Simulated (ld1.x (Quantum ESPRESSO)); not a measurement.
# Pseudopotential generation for indium: ultrasoft, PBE

Do these settings give a usable potential? It is generated, then checked for transferability, scattering, ghosts and hardness.

Method: ld1.x (Quantum ESPRESSO) 7.5, PBE, scalar-relativistic.

**1. The design**

The settings as typed:

```
element                 : indium (In, Z = 49)
type                    : ultrasoft
frozen core             : [Ar] 3d10
valence charge          : 21
reference configuration : 4s2 4p6 4d10 5s2 5p1
partial waves           : 4s (bound): rcut 1.10, rcutus 1.15 bohr; 5s (bound): rcut 1.10, rcutus 1.15 bohr; 4p (bound): rcut 1.30, rcutus 1.60 bohr; 5p (bound): rcut 1.30, rcutus 1.60 bohr; 4d (bound): rcut 0.85, rcutus 0.95 bohr; 4d channel at 0.35 Ry: rcut 0.85, rcutus 0.95 bohr
local potential         : all-electron potential smoothed inside 0.95 bohr (lloc = -1)
core correction         : a·sin(br)/r model core inside 0.80 bohr
augmentation charge     : PSQ, inside the norm-conserving radii
```

The nodes and maxima of the atom's own shells, from an earlier all-electron run, set the scale for the radii.

All-electron outer shells of the reference configuration (PBE, scalar-relativistic, ld1.x):

```csv
shell,level (eV),outermost node (bohr),outermost maximum (bohr)
3p,-649.14,0.14,0.31
3d,-432.71,–,0.26
4s,-119.66,0.41,0.77
4p,-78.13,0.42,0.82
4d,-18.62,0.40,0.94
5s,-8.21,1.02,2.16
5p,-2.52,1.14,2.85
```

**2. The generation run**

In.in reads:

```
 &input
   title='In', zed=49., rel=1, dft='PBE', iswitch=3,
   config='[Kr] 4d10 5s2 5p1',
   nld=3, rlderiv=1.75, eminld=-11.0, emaxld=5.0, deld=0.04
 /
 &inputp
   pseudotype=3, tm=.true., lloc=-1, rcloc=0.95,
   nlcc=.true., rcore=0.80,
   which_augfun='PSQ', rmatch_augfun_nc=.true.,
   file_pseudopw='In.UPF', file_wfcaegen='ae.wfc', file_wfcncgen='nc.wfc', file_beta='beta', file_chi='chi', file_wfcusgen='us.wfc'
 /
6
4S  1  0   2.00   0.00  1.10  1.15  0.0
5S  2  0   2.00   0.00  1.10  1.15  0.0
4P  2  1   6.00   0.00  1.30  1.60  0.0
5P  3  1   1.00   0.00  1.30  1.60  0.0
4D  3  2  10.00   0.00  0.85  0.95  0.0
4D  3  2   0.00   0.35  0.85  0.95  0.0
 &test
   configts(1)='4s2 4p6 4d10 5s2 5p1'
 /
```

The run is started by

```
$ ld1.x < In.in > In.out
```

The output, In.out (without the banner and most projector matrices):

```text
     Program LD1 v.7.5
     --------------------------- All-electron run ----------------------------

     In
     scalar relativistic calculation

     atomic number is 49.00
     dft =PBE   lsd =0 sic =0 latt =0  beta=0.20 tr2=1.0E-14
     Exchange-correlation= PBE
                           (   1   4   3   4   0   0   0)
     mesh =1241 r(mesh) = 100.30140 a.u. xmin = -7.00 dx = 0.01250
     1 Ry =  13.60569312 eV, c = 137.03599908

     n l     nl                  e(Ry)          e(Ha)          e(eV)
     1 0     1S 1( 2.00)     -2039.9100     -1019.9550    -27754.3892
     2 0     2S 1( 2.00)      -305.4337      -152.7169     -4155.6374
     2 1     2P 1( 6.00)      -274.1375      -137.0687     -3729.8300
     3 0     3S 1( 2.00)       -57.9587       -28.9793      -788.5681
     3 1     3P 1( 6.00)       -47.7106       -23.8553      -649.1352
     4 0     4S 1( 2.00)        -8.7948        -4.3974      -119.6592
     4 1     4P 1( 6.00)        -5.7424        -2.8712       -78.1300
     3 2     3D 1(10.00)       -31.8038       -15.9019      -432.7123
     4 2     4D 1(10.00)        -1.3688        -0.6844       -18.6233
     5 0     5S 1( 2.00)        -0.6035        -0.3017        -8.2110
     5 1     5P 1( 1.00)        -0.1851        -0.0926        -2.5185

     final scf error:  6.5E-15 reached in  26 iterations

     Etot =  -11763.278081 Ry,   -5881.639040 Ha, -160047.551690 eV

     Ekin =   12261.098761 Ry,    6130.549381 Ha,  166820.747093 eV
     Encl =  -28443.021702 Ry,  -14221.510851 Ha, -386987.024767 eV
     Eh   =    4737.642377 Ry,    2368.821188 Ha,   64458.908302 eV
     Exc  =    -318.997517 Ry,    -159.498758 Ha,   -4340.182318 eV

     normalization and overlap integrals

     s(1S/1S) =  1.000000  <r> =   0.0297  <r2> =    0.0012  r(max) =   0.0192
     s(2S/2S) =  1.000000  <r> =   0.1285  <r2> =    0.0195  r(max) =   0.1090
     s(2P/2P) =  1.000000  <r> =   0.1122  <r2> =    0.0154  r(max) =   0.0870
     s(3S/3S) =  1.000000  <r> =   0.3486  <r2> =    0.1390  r(max) =   0.3153
     s(3P/3P) =  1.000000  <r> =   0.3471  <r2> =    0.1399  r(max) =   0.3075
     s(4S/4S) =  1.000000  <r> =   0.8480  <r2> =    0.8143  r(max) =   0.7658
     s(4P/4P) =  1.000000  <r> =   0.9218  <r2> =    0.9725  r(max) =   0.8152
     s(3D/3D) =  1.000000  <r> =   0.3243  <r2> =    0.1250  r(max) =   0.2581
     s(4D/4D) =  1.000000  <r> =   1.1828  <r2> =    1.6828  r(max) =   0.9354
     s(5S/5S) =  1.000000  <r> =   2.6097  <r2> =    7.8334  r(max) =   2.1612
     s(5P/5P) =  1.000000  <r> =   3.7447  <r2> =   16.6771  r(max) =   2.8453

     ------------------------ End of All-electron run ------------------------

     --------------------- Generating US pseudopotential ---------------------

      Generating local potential from pseudized AE potential:
      Matching radius rcloc =   0.9500

      Local pseudo, rcloc= 0.959 Estimated cut-off energy=    27.17 Ry

      Computing core charge for nlcc:

       r > 0.81 : true rho core
       r < 0.81 : rho core = a sin(br)/r    a=   3.97  b=   3.53

      Integrated core pseudo-charge :   1.05
      Wfc-us  4S rcutus= 1.142  Estimated cut-off energy=    40.15 Ry
      Wfc-us  5S rcutus= 1.142  Estimated cut-off energy=    73.50 Ry
      Wfc-us  4P rcutus= 1.581  Estimated cut-off energy=    34.70 Ry
      Wfc-us  5P rcutus= 1.581  Estimated cut-off energy=    64.77 Ry
      Wfc-us  4D rcutus= 0.959  Estimated cut-off energy=   120.97 Ry
      Wfc-us  4D rcutus= 0.959  Estimated cut-off energy=   124.25 Ry

     Q pseudized with Bessel functions
     Expected ecutrho=     572.8769 due to l1=  2   l2=  2

     ------------------- End of pseudopotential generation -------------------

     [... the all-electron block is printed once more ...]


     Computing logarithmic derivative in   1.75848
     Computing logarithmic derivative in   1.75848
     Computing the partial wave expansion
     R is outside the sphere for l=    0 j= 0.00
     R is outside the sphere for l=    0 j= 0.00
     R is outside the sphere for l=    1 j= 0.00
     R is outside the sphere for l=    1 j= 0.00
     R is outside the sphere for l=    2 j= 0.00
     R is outside the sphere for l=    2 j= 0.00

     ---------------------- Testing the pseudopotential ----------------------

     In
     scalar relativistic calculation

     atomic number is 49.00   valence charge is 21.00
     dft =PBE   lsd =0 sic =0 latt =0  beta=0.20 tr2=1.0E-14
     mesh =1241 r(mesh) = 100.30140 xmin = -7.00 dx = 0.01250

     n l     nl             e AE (Ry)        e PS (Ry)    De AE-PS (Ry)
     1 0     4S   1( 2.00)       -8.79479       -8.79465       -0.00014
     2 1     4P   1( 6.00)       -5.74245       -5.74231       -0.00013
     3 2     4D   1(10.00)       -1.36879       -1.36868       -0.00010
     2 0     5S   1( 2.00)       -0.60349       -0.60345       -0.00005
     3 1     5P   1( 1.00)       -0.18511       -0.18510       -0.00001

     eps = 3.7E-15  iter = 10

     Etot =  -11763.278081 Ry,   -5881.639040 Ha, -160047.551690 eV
     Etotps =  -382.594954 Ry,    -191.297477 Ha,   -5205.469539 eV

     Ekin =     142.552136 Ry,      71.276068 Ha,    1939.520615 eV
     Encl =    -871.838909 Ry,    -435.919454 Ha,  -11861.972645 eV
     Ehrt =     323.238229 Ry,     161.619115 Ha,    4397.880155 eV
     Ecxc =     -35.765523 Ry,     -17.882762 Ha,    -486.614731 eV
     (Ecc =      -1.424319 Ry,      -0.712159 Ha,     -19.378843 eV)
     Epseu=      59.219112 Ry,      29.609556 Ha,     805.717067 eV

     ---------------------- End of pseudopotential test ----------------------
```

It took 2 s on 1 thread of Neoverse-V2, shared host. This counts the later configuration tests of the new file too.

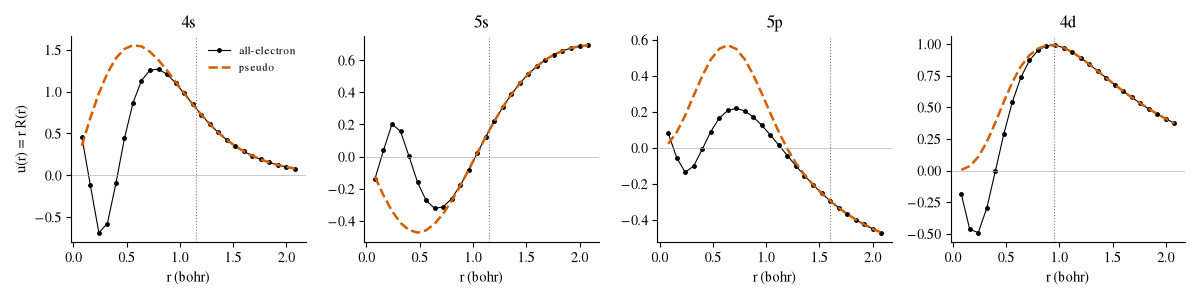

All-electron and pseudo partial waves (4s, 5s, 5p, 4d), with the matching radii dotted. The curves join 26 sampled radii, too few to resolve the innermost nodes.

(Part 1 of 2 ends here.)
